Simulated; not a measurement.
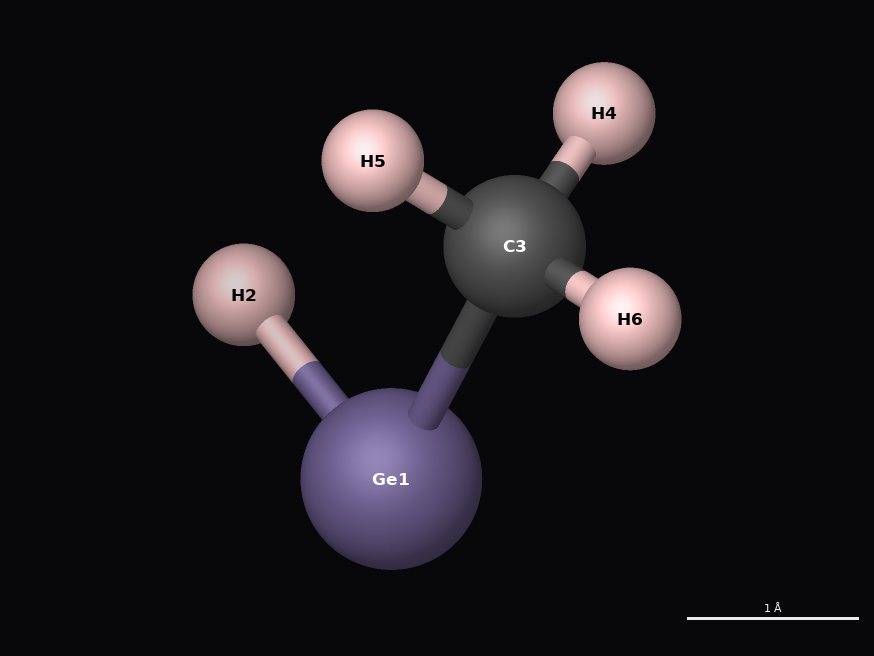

The computed structure is the end point of a PBE0-D4/def2-TZVP optimisation.

Give the bond lengths.

```tsv
bond	length (Å)
Ge1–H2	1.600
Ge1–C3	1.989
C3–H4	1.096
C3–H5	1.096
C3–H6	1.090
```

Cost: the PBE0-D4/def2-TZVP relaxation behind this (6 atoms in its input) took 17 s (wall time) on one NVIDIA H100 GPU, with 2 threads (processor not recorded). The GPU was shared, and the program was a development build.
